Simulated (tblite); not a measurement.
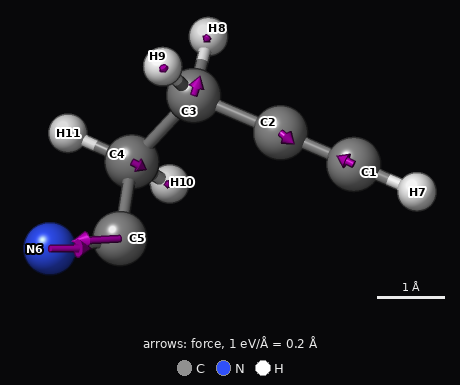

Starting geometry of C5H5N (charge −1, multiplicity 2) with the computed forces as purple arrows. The picture is a ball-and-stick view, seen at a tilt.

Theory: tblite 0.8.0, GFN2-xTB geometry optimisation, gas phase. 

Q: Is this structure relaxed? If not, where do the atoms go?

A: It isn't relaxed: the largest force vector, on C5, is 4.21 eV/Å. The final displacements have little in common with the starting forces (cosine between the two patterns 0.17). The atom that moves furthest after the best rigid fit is N6 (1.85 Å). Largest moves by element: N 1.85 Å, H 1.21 Å, C 0.80 Å. Some distances before and after: C2–C5 2.890 → 1.583 Å, C1–C2 1.225 → 1.296 Å, C5–N6 1.274 → 1.210 Å, C2–C3 1.453 → 1.512 Å. New bonds form, among them: C2–C5 (2.89 → 1.58 Å). Among the angles between lasting bonds that change: C2–C1–H7 179.0° → 122.0°, C1–C2–C3 179.6° → 133.3°, C2–C3–C4 113.0° → 90.8°. Among other motions, torsion angles change about C4–C5 by about 80°, C3–C4 by about 60°. After 86 geometry steps the energy has fallen by 1.492 eV.

The GFN2-xTB geometry optimisation behind this (11 atoms in its input) needed 0.37 s (wall time) on one thread of Arm Neoverse V1, with a peak memory of 0.17 GiB. The host was shared, so the time is rough.
